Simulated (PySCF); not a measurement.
# SO₂²⁺: relaxation and vibrations of the singlet

Where does singlet SO₂²⁺ go from a end-on start, is the end point a minimum, and what are its modes, charges and moments?

The runs use PySCF 2.14.0; CAM-B3LYP, basis S def2-SVP, O def2-SVP, no relativity, density fitting.

## 1. Starting geometry

3 atoms, charge 2, spin multiplicity 1.

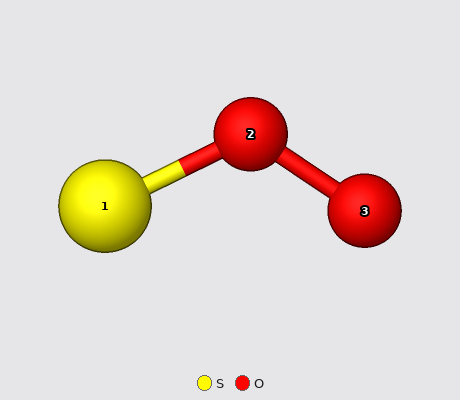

As it starts; sulfur yellow, oxygen red; atoms are numbered from 1 in the order of the file.

Coordinates in bohr (charge 2 multiplicity 1):
```
S     0.0000    0.0000    0.0000
O     0.0000    0.0000    3.2311
O     2.3674    0.0000    4.5917
```

## 2. Finding the electronic state

One driver script runs all steps and calls PySCF; scf.py shows how it sets up the SCF of each step. The optimiser is the driver's own. The state is first sought with PBE0. After this first run the driver tries any further starts and a stability analysis.

Input file scf.py:

```python
from pyscf import gto, scf, dft
mol = gto.M(atom='''
S      0.000000     0.000000     0.000000
O      0.000000     0.000000     1.709800
O      1.252800     0.000000     2.429800''',
    basis={'S': 'def2-SVP', 'O': 'def2-SVP'},
    charge=2, spin=0)
mf = dft.RKS(mol, xc='PBE0')
mf.grids.atom_grid = (50, 194)
aux = {'S': 'def2-universal-JKFIT', 'O': 'def2-universal-JKFIT'}
mf = mf.density_fit(auxbasis=aux)
mf.conv_tol = 1e-08
mf.diis_space = 10
mf.max_cycle = 60
mf.init_guess = 'minao'
mf.verbose = 4
mf.kernel()
```

Command:

```sh
> OMP_NUM_THREADS=2 python axn.py task.json out
```

Standard output, cut to the lines that bear on the results:

```text
[... the frontier levels of the middle cycles are left out ...]
init E= -547.915547162669
  HOMO = -0.332354312320305  LUMO = -0.27326351322468  gap/eV = 1.60794
cycle= 1 E= -546.128523679642  delta_E= 1.79  |g|= 1.17  |ddm|=  2.3
  HOMO = -0.930343469328885  LUMO = -0.819867070643526  gap/eV = 3.00622
cycle= 2 E= -537.770154690076  delta_E= 8.36  |g|= 4.28  |ddm|= 4.47
  HOMO = -0.960102181666013  LUMO = -0.849629000275537  gap/eV = 3.00613
cycle= 3 E= -544.235204099747  delta_E= -6.47  |g|= 2.49  |ddm|= 2.91
cycle= 4 E= -546.390509600069  delta_E= -2.16  |g|= 1.08  |ddm|=  1.7
cycle= 5 E= -546.664568836588  delta_E= -0.274  |g|= 0.415  |ddm|= 0.903
cycle= 6 E= -546.410311696521  delta_E= 0.254  |g|= 1.03  |ddm|= 0.859
cycle= 7 E= -546.6929530889  delta_E= -0.283  |g|= 0.17  |ddm|= 0.819
cycle= 8 E= -546.698956135357  delta_E= -0.006  |g|= 0.026  |ddm|= 0.132
cycle= 9 E= -546.69886228943  delta_E= 9.38e-05  |g|= 0.049  |ddm|= 0.079
cycle= 10 E= -546.698780902526  delta_E= 8.14e-05  |g|= 0.0465  |ddm|= 0.0338
cycle= 11 E= -546.698785630204  delta_E= -4.73e-06  |g|= 0.0465  |ddm|= 0.000951
cycle= 12 E= -546.700393300578  delta_E= -0.00161  |g|= 0.00713  |ddm|= 0.323
cycle= 13 E= -546.700542350714  delta_E= -0.000149  |g|= 0.0109  |ddm|= 0.13
cycle= 14 E= -546.700559760479  delta_E= -1.74e-05  |g|= 0.00453  |ddm|= 0.0161
cycle= 15 E= -546.700588250139  delta_E= -2.85e-05  |g|= 0.0028  |ddm|= 0.053
cycle= 16 E= -546.700592048126  delta_E= -3.8e-06  |g|= 0.000842  |ddm|= 0.015
cycle= 17 E= -546.700592157436  delta_E= -1.09e-07  |g|= 0.000704  |ddm|= 0.00527
cycle= 18 E= -546.700592298895  delta_E= -1.41e-07  |g|= 6.65e-05  |ddm|= 0.00112
cycle= 19 E= -546.700592299004  delta_E= -1.09e-10  |g|= 7.79e-05  |ddm|= 0.000398
  HOMO = -0.925889758596935  LUMO = -0.862791689158384  gap/eV = 1.71699
Extra cycle  E= -546.7005922092  delta_E= 8.98e-08  |g|= 0.000593  |ddm|= 0.000544
converged SCF energy = -546.7005922092
```

This step, with its further starts and checks, ran for 2.5 s (2 threads of Arm Neoverse V2, shared host).

Energies from each starting density:

```
                      start  energy (Eh)
    the minimal-basis guess  -546.700592
a thermally smeared density  -546.700592
      a smeared PBE density  -546.700592
```

No lower closed-shell solution turned up from the other starts or in the test of internal stability.

## 3. Relaxation: end-on start, singlet

The program finds Cs symmetry in the start, which this walk keeps. The walk stops when the largest gradient is under 0.0003 Eh/bohr and the energy has settled too.

scf.py, as its differences from that of step 2:

```diff
@@ -3,3 +3,3 @@
-S      0.000000     0.000000     0.000000
-O      0.000000     0.000000     1.709800
-O      1.252800     0.000000     2.429800''',
+S     -0.313287     0.000000    -1.035187
+O     -0.313287     0.000000     0.674613
+O      0.939513     0.000000     1.394613''',
@@ -8 +8 @@
-mf = dft.RKS(mol, xc='PBE0')
+mf = dft.RKS(mol, xc='CAMB3LYP')
@@ -15 +14,0 @@
-mf.init_guess = 'minao'
```

The optimiser's trace:

```
step  energy (Eh)  change (kJ/mol)  largest symmetric gradient (Eh/bohr)
   0  -546.953464             0.00                               0.12754
   1  -547.025575          -189.33                               0.08181
   2  -547.058936          -276.92                               0.13554
   3  -547.068618          -302.34                               0.02513
   4  -547.069452          -304.53                               0.00257
   5  -547.069500          -304.65                               0.00253
   6  -547.069508          -304.67                               0.00118
   7  -547.069509          -304.68                               0.00005
```

The walk took 4.7 s.

Geometry (Å) and forces (eV/Å) at some steps:

```
step 0
S   -0.313   0.000  -1.035  -0.602   0.000   2.992
O   -0.313   0.000   0.675   6.559   0.000  -0.380
O    0.940   0.000   1.395  -5.957   0.000  -2.612
step 1
S   -0.354   0.000  -0.973  -1.310   0.000   1.844
O   -0.142   0.000   0.633   4.206   0.000  -2.217
O    0.809   0.000   1.375  -2.896   0.000   0.374
step 4
S   -0.477   0.000  -0.908  -0.003   0.000   0.130
O    0.137   0.000   0.447   0.109   0.000  -0.107
O    0.653   0.000   1.495  -0.106   0.000  -0.023
step 7
S   -0.481   0.000  -0.904   0.005   0.000  -0.004
O    0.148   0.000   0.441   0.001   0.000   0.003
O    0.646   0.000   1.497  -0.005   0.000   0.002
```

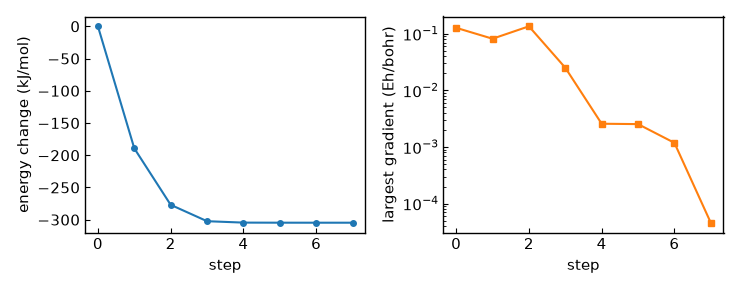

How energy and gradient fall.

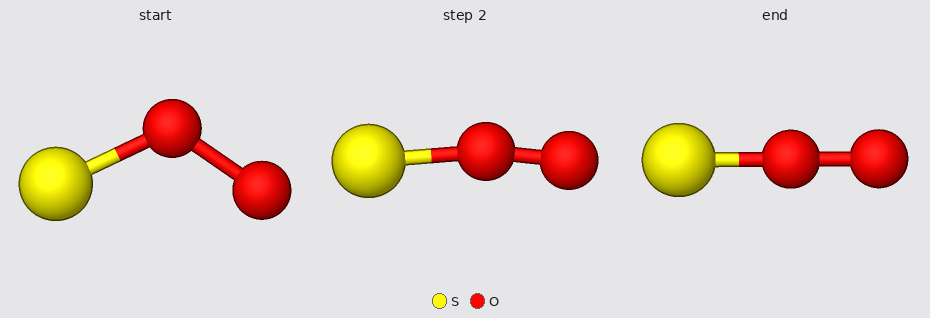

The geometry along the walk, at one scale.

After 7 steps and 304.7 kJ/mol it ends at C∞v: O–O 1.167 Å, S–O 1.485 Å; O–O–S 179.8°.

## 4. Frequencies

The point is checked on the finer grid, and tightened if its gradient asks for it. The Hessian and the dipole derivatives come from central differences of analytic gradients, with steps of 0.02 bohr.

scf.py, as its differences from that of step 3:

```diff
@@ -3,3 +3,3 @@
-S     -0.313287     0.000000    -1.035187
-O     -0.313287     0.000000     0.674613
-O      0.939513     0.000000     1.394613''',
+S     -0.439770     0.000000    -0.936551
+O      0.191500     0.000000     0.407826
+O      0.687552     0.000000     1.464236''',
@@ -9 +9 @@
-mf.grids.atom_grid = (50, 194)
+mf.grids.atom_grid = (75, 302)
@@ -12 +12 @@
-mf.conv_tol = 1e-08
+mf.conv_tol = 1e-10
```

The driver hands on the density of the step before, so the log starts near convergence.

SCF at the final geometry:

```text
init E= -547.069504277099
  HOMO = -1.0004479773034  LUMO = -0.736129753338085  gap/eV = 7.19247
cycle= 1 E= -547.069504276915  delta_E= 1.84e-10  |g|= 3.16e-05  |ddm|= 2.72e-05
  HOMO = -1.00045098284989  LUMO = -0.736133044510814  gap/eV = 7.19246
cycle= 2 E= -547.069504274433  delta_E= 2.48e-09  |g|= 0.000109  |ddm|= 9.23e-05
  HOMO = -1.00044802264017  LUMO = -0.736130917264429  gap/eV = 7.19243
cycle= 3 E= -547.069504277041  delta_E= -2.61e-09  |g|= 2.25e-05  |ddm|= 8e-05
  HOMO = -1.00044848747876  LUMO = -0.736130664085991  gap/eV = 7.19245
cycle= 4 E= -547.06950427713  delta_E= -8.94e-11  |g|= 1.13e-07  |ddm|= 1.19e-05
  HOMO = -1.00044848299013  LUMO = -0.736130666699281  gap/eV = 7.19245
Extra cycle  E= -547.069504277131  delta_E= -1.14e-12  |g|= 6.76e-08  |ddm|= 4.43e-07
converged SCF energy = -547.069504277131
```

The whole step took 5.5 s.

Geometry: C∞v; O–O 1.167 Å, S–O 1.485 Å; O–O–S 180.0°.

Harmonic modes (main isotopes):

```tsv
symmetry	ω (cm⁻¹)	IR (km/mol)	μ (u)
π	417	15.3	16.56
σ+	887	0.0	21.06
σ+	1687	155	16.14
```

All wavenumbers are real: a minimum.

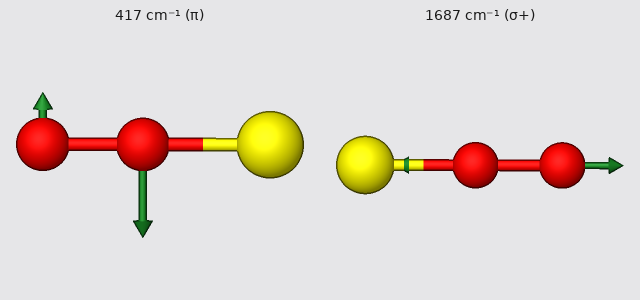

Displacements of 2 of the modes, as arrows (one member where a mode is degenerate).

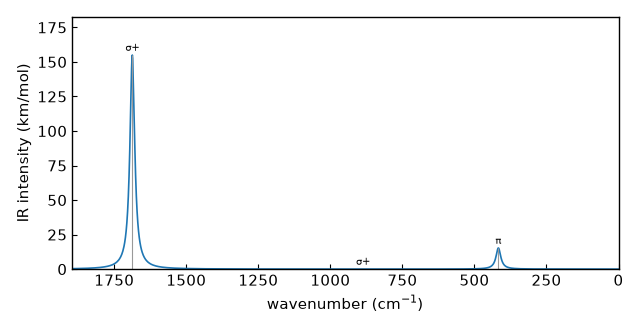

The harmonic infrared spectrum (widths in cm⁻¹). Lines are broadened to a width of 20 cm⁻¹ (Lorentzian).

Properties at this point:

- Dipole moment about the centre of mass: 3.00 D
- Highest occupied level: -27.22 eV
- Lowest empty level: -20.03 eV
- Rotational constants: 0.2125 cm⁻¹
- Zero-point energy: 20.4 kJ/mol
- Principal polarisabilities: 9.6, 9.6, 43.1 bohr³
- Principal traceless quadrupole moments about the centre of mass: -7.15, -7.15, 14.29 D Å
- Entropy at 298.15 K and 1 bar: 234.4 J/(mol K)
- Heat capacity Cp at 298.15 K: 43.4 J/(mol K)
- Enthalpy at 298.15 K above 0 K: 10.37 kJ/mol
- Rotational symmetry number: 1

Populations by atom (charges in e):

| atom | Mulliken | Löwdin | polar tensor | Mayer order to S1 |
| --- | --- | --- | --- | --- |
| S1 | 1.35 | 1.28 | 1.15 | – |
| O2 | 0.21 | 0.33 | 0.69 | 1.55 |
| O3 | 0.45 | 0.39 | 0.16 | 1.10 |

Outer orbital energies (eV). occupied: -56.75, -48.11, -36.67, -35.82, -35.82, -34.09, -27.22, -27.22; empty: -20.03, -20.03, -16.02, -9.37.

Mulliken populations on S1: s 5.95, p 8.57, d 0.13.

## 5. Stability of the closed shell

At the lowest minimum the closed shell is tested against spin polarisation, on the (50, 194) grid. It is unstable: an open-shell solution lies lower. That solution was not followed to a minimum here.

## 6. What came out

| quantity | value |
| --- | --- |
| minimum | singlet, C∞v (closed shell, unstable towards spin polarisation) |
| geometry | O–O 1.167 Å, S–O 1.485 Å; O–O–S 180.0° |
| wavenumbers (cm⁻¹) | 417 (π), 887 (σ+), 1687 (σ+) |
| dipole moment (centre of mass) | 3.00 D |
| highest occupied, lowest empty level | -27.22, -20.03 eV |
| polar-tensor charge of S1 | +1.15 e |
| zero-point energy | 20.4 kJ/mol |

**Reading.** The end-on start (Cs) ends in a minimum of C∞v symmetry. The strongest infrared band lies at 1687 cm⁻¹ (σ+). Only this shape and spin were tried, so other structures or states may lie lower. A stability analysis at the minimum finds the closed shell unstable towards spin polarisation: an open-shell solution lies lower, and these values are not those of the lowest state.

The search up to here ran for 14 s (2 threads of Arm Neoverse V2, shared host).
